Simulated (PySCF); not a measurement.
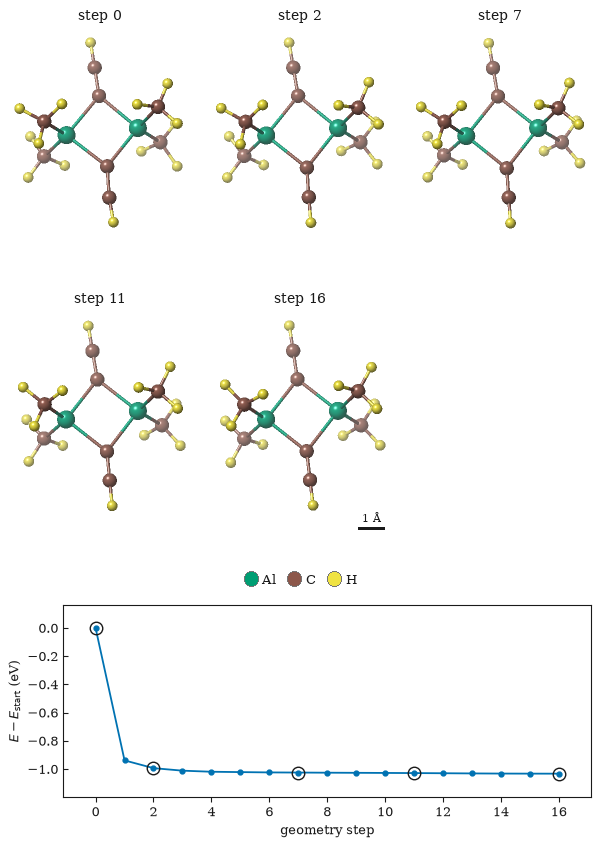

Frames of a relaxation of C8H14Al2, marked on the history of the run. A ball-and-stick model, seen from a free direction.

The start comes from GFN2-xTB. Its atoms were then displaced at random by about 0.03 Å.

The calculation used PBE0-D3(BJ)/def2-SVP geometry optimisation, gas phase in PySCF 2.14.0, density-fitted response routines. 

> What happens along the run?

Over 16 geometry steps the energy falls by 1.032 eV. The atom that moves furthest after the best rigid fit is an H atom (0.38 Å). Largest moves by element: H 0.38 Å, Al 0.10 Å, C 0.08 Å. Near-neighbour distances that change, for instance: Al–C 2.062 → 1.957 Å, C–H 0.998 → 1.103 Å, Al–C 2.008 → 2.096 Å, C–C 1.312 → 1.227 Å. Among the angles between lasting bonds that change: Al–C–H 119.3° → 111.1°, C–C–H 173.6° → 179.8°, C–Al–C 112.9° → 107.4°. Cost: 3.3 min on 2 threads of Intel(R) Xeon(R) 6975P-C, on a shared host. From step 0 to 2: an H atom moves most (0.12 Å), energy −0.993 eV. From step 2 to 7: an H atom moves most (0.12 Å), energy −0.031 eV. From step 7 to 11: an H atom moves most (0.14 Å), energy −0.004 eV. From step 11 to 16: H atoms move most (0.15 Å), energy −0.004 eV.
